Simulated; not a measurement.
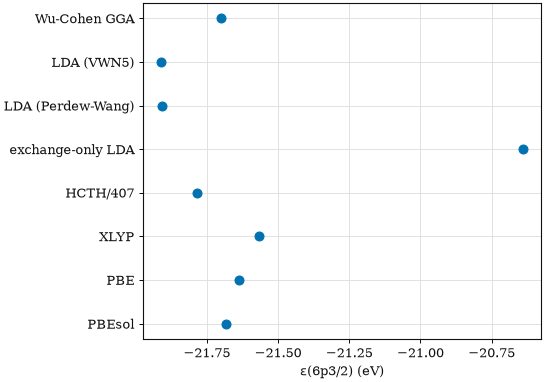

The At²⁺ ion in the configuration [Xe] 4f14 5d10 6s2 6p3 (6p1/2: 2, 6p3/2: 1). All runs are Dirac and spherical, computed with the in-house radial solver. The plot shows the eigenvalue (eV) of the 6p3/2 orbital by 8 methods.

How much do the methods differ, and in which order?

Answer. The deepest is LDA (VWN5) (−21.91) and the shallowest exchange-only LDA (−20.64), a spread of 1.27 eV. In order (eV): LDA (VWN5) (−21.91), LDA (Perdew-Wang) (−21.91), HCTH/407 (−21.79), Wu-Cohen GGA (−21.70), PBEsol (−21.68), PBE (−21.64), XLYP (−21.57), exchange-only LDA (−20.64). The semi-empirical ionisation energy (NIST) is 26.6 eV, and minus the eigenvalue comes closest to it for LDA (VWN5).

Timing: 8 timed runs behind this took 0.21 to 0.22 s of wall time each (median 0.21 s), on one thread (processor not recorded).
